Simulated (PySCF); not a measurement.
**CH2O− (SMILES [CH2][O-]): RPA/STO-3G**

Aim: the vertical ionisation energy of CH2O− at RPA/STO-3G, from 2 runs. Input form: a Python script.

Program for the calculation: PySCF 2.14.0.

## Step 1: Starting point

CH2O−: 4 atoms, total charge -1, spin state doublet. As SMILES, `[CH2][O-]`. The coordinates come from a GFN2-xTB relaxation.

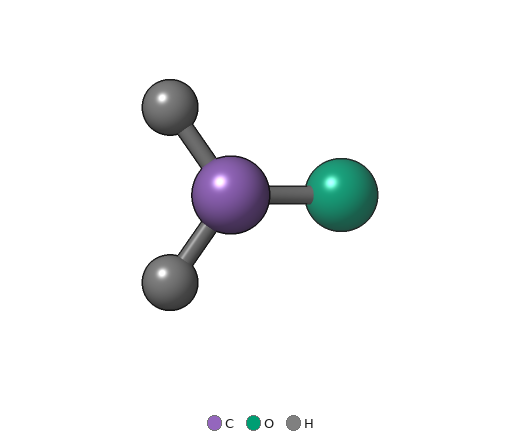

The structure, seen from a chosen angle (carbon purple, oxygen teal, hydrogen grey).

## Step 2: The energy at RPA/STO-3G

File run.py:

```python
from pyscf import gto
from pyscf.gw.urpa import URPA

molecule = gto.Mole()
molecule.atom = [
    ('C', (0.036110, -0.032540, -0.180550)),
    ('O', (1.007360, 0.694860, 0.314680)),
    ('H', (-0.979250, 0.436130, -0.296840)),
    ('H', (-0.064230, -1.098450, 0.162710)),
]
molecule.verbose = 4
molecule.spin = 1
molecule.basis = 'sto-3g'
molecule.charge = -1
molecule.max_memory = 1860
molecule.build()

mf = molecule.UHF()
mf.conv_tol = 1e-10
mf.kernel()
if not mf.converged:
    mf = mf.newton().run(mf.mo_coeff, mf.mo_occ)

rpa = URPA(mf, frozen=2)
rpa.kernel()
e_exx = mf.e_tot
e_final = e_exx + rpa.e_corr
print(f'total energy: {e_final:.8f} hartree')
```

Command:

```console
$ OMP_NUM_THREADS=1 python run.py
```

The program printed:

```text
PySCF version 2.14.0

[INPUT] num. atoms = 4
[INPUT] num. electrons = 17
[INPUT] charge = -1
[INPUT] spin (= nelec alpha-beta = 2S) = 1
[INPUT] symmetry False subgroup None
[INPUT] Mole.unit = angstrom
[INPUT] Symbol           X                Y                Z      unit          X                Y                Z       unit  Magmom
[INPUT]  1 C      0.036110000000  -0.032540000000  -0.180550000000 AA    0.068238010358  -0.061491688093  -0.341190051790 Bohr   0.0
[INPUT]  2 O      1.007360000000   0.694860000000   0.314680000000 AA    1.903634508842   1.313095094915   0.594659016878 Bohr   0.0
[INPUT]  3 H     -0.979250000000   0.436130000000  -0.296840000000 AA   -1.850514307480   0.824166254707  -0.560946302816 Bohr   0.0
[INPUT]  4 H     -0.064230000000  -1.098450000000   0.162710000000 AA   -0.121377108981  -2.075769661528   0.307477337728 Bohr   0.0

nuclear repulsion = 29.3577171283819
number of shells = 8
number of NR pGTOs = 36
number of NR cGTOs = 12
basis = sto-3g
ecp = {}

******** <class 'pyscf.scf.uhf.UHF'> ********
method = UHF
initial guess = minao
damping factor = 0
level_shift factor = 0
DIIS = <class 'pyscf.scf.diis.CDIIS'>
diis_start_cycle = 1
diis_space = 8
diis_damp = 0
SCF conv_tol = 1e-10
SCF conv_tol_grad = None
SCF max_cycles = 50
direct_scf = True
direct_scf_tol = 1e-13
number electrons alpha = 9  beta = 8
Set gradient conv threshold to 1e-05
init E= -112.192364485982
[... the frontier-level lines of each cycle are left out ...]

cycle= 1 E= -111.995411813756  delta_E= 0.197  |g|= 0.37  |ddm|= 1.83
cycle= 2 E= -112.105146006222  delta_E= -0.11  |g|= 0.15  |ddm|= 0.746
cycle= 3 E= -112.119564513515  delta_E= -0.0144  |g|= 0.0372  |ddm|= 0.215
cycle= 4 E= -112.122999558798  delta_E= -0.00344  |g|= 0.027  |ddm|= 0.097
cycle= 5 E= -112.125659144245  delta_E= -0.00266  |g|= 0.0177  |ddm|= 0.112
cycle= 6 E= -112.127359847923  delta_E= -0.0017  |g|= 0.00454  |ddm|= 0.148
cycle= 7 E= -112.127433571509  delta_E= -7.37e-05  |g|= 0.00221  |ddm|= 0.0243
cycle= 8 E= -112.127448091525  delta_E= -1.45e-05  |g|= 0.000606  |ddm|= 0.0122
cycle= 9 E= -112.127449128818  delta_E= -1.04e-06  |g|= 0.000208  |ddm|= 0.00273
cycle= 10 E= -112.127449262992  delta_E= -1.34e-07  |g|= 6.67e-05  |ddm|= 0.00106
cycle= 11 E= -112.12744927464  delta_E= -1.16e-08  |g|= 2.09e-05  |ddm|= 0.000303
cycle= 12 E= -112.127449275753  delta_E= -1.11e-09  |g|= 6.18e-06  |ddm|= 8.76e-05
cycle= 13 E= -112.127449275851  delta_E= -9.81e-11  |g|= 1.67e-06  |ddm|= 3.28e-05
Extra cycle  E= -112.127449275855  delta_E= -3.89e-12  |g|= 8.9e-07  |ddm|= 3.58e-06
converged SCF energy = -112.127449275855  <S^2> = 0.75452172  2S+1 = 2.0045166

******** <class 'pyscf.gw.urpa.URPA'> ********
nocc = (np.int64(7), np.int64(6)), nmo = (10, 10)
frozen orbitals 2
mem_avail = 1734.64  mem_blk = 0.00  auxlen = 124

******** <class 'pyscf.df.df.DF'> ********
auxbasis = auxmol.basis = {'H': 'def2-svp-ri', 'O': 'def2-svp-ri', 'C': 'def2-svp-ri'}
Lowest orbital energy difference: ( 8.5182e-01,  6.4354e-01)
E(URPA) = -112.227735757212  E_corr = -0.0971209216993097  E_hf = -112.130614835513
total energy: -112.22457020 hartree
```

Run time: 1.1 s. Hardware: 1 thread of Arm Neoverse N1, shared host; peak memory 0.12 GiB.

## Step 3: Singlet neutral CH2O, same level

File calc.py:

```python
from pyscf import gto, scf
from pyscf.gw.rpa import RPA

system = gto.Mole()
system.atom = '''
C        0.036110      -0.032540      -0.180550
O        1.007360       0.694860       0.314680
H       -0.979250       0.436130      -0.296840
H       -0.064230      -1.098450       0.162710
'''
system.max_memory = 1860
system.verbose = 3
system.basis = 'sto-3g'
system.build()

mf = scf.RHF(system)
mf.conv_tol = 1e-10
mf.kernel()
if not mf.converged:
    mf = mf.newton().run(mf.mo_coeff, mf.mo_occ)

rpa = RPA(mf, frozen=2)
rpa.kernel()
e_exx = mf.e_tot
energy = e_exx + rpa.e_corr
print(f'total energy: {energy:.8f} hartree')
```

Command:

```console
$ OMP_NUM_THREADS=1 python calc.py
```

The program printed:

```text
converged SCF energy = -112.32133441924
E(RPA) = -112.46931342785  E_corr = -0.144490717496627  E_hf = -112.324822710353
total energy: -112.46582514 hartree
```

Run time: 1.1 s. Hardware: 1 thread of Arm Neoverse N1, shared host; peak memory 0.12 GiB.

## Step 4: Summary of results

At RPA/STO-3G, 2 core orbitals frozen:

| quantity | value |
| --- | --- |
| doublet CH2O−: total energy | -112.22457 Eh |
| doublet CH2O−: HOMO energy (Hartree–Fock orbitals) (highest over α and β) | 4.68 eV |
| doublet CH2O−: LUMO energy (Hartree–Fock orbitals) (lowest over α and β) | 20.50 eV |
| doublet CH2O−: RPA correlation energy (valence) | -97.1 mEh |
| doublet CH2O−: ⟨S²⟩ | 0.755 |
| singlet neutral CH2O: total energy | -112.46583 Eh |
| singlet neutral CH2O: dipole moment (Hartree–Fock density) | 1.53 D |
| singlet neutral CH2O: HOMO energy (Hartree–Fock orbitals) | -9.73 eV |
| singlet neutral CH2O: LUMO energy (Hartree–Fock orbitals) | 6.20 eV |
| singlet neutral CH2O: HOMO–LUMO gap (Hartree–Fock orbitals) | 15.93 eV |
| singlet neutral CH2O: RPA correlation energy (valence) | -144.5 mEh |
| vertical ionisation energy (to the singlet neutral) | -6.565 eV |

What this shows: The species is unbound against losing an electron at this level, by 6.56 eV (−151 kcal/mol); missing correlation or diffuse functions can give that sign where the real anion is bound. The HOMO of this anion lies above zero, so its frontier levels hang on the basis. The HOMO (doublet CH2O−) lies at positive energy, 4.68 eV: the electron is unbound at this level or held by a compact basis; values depend on the basis.
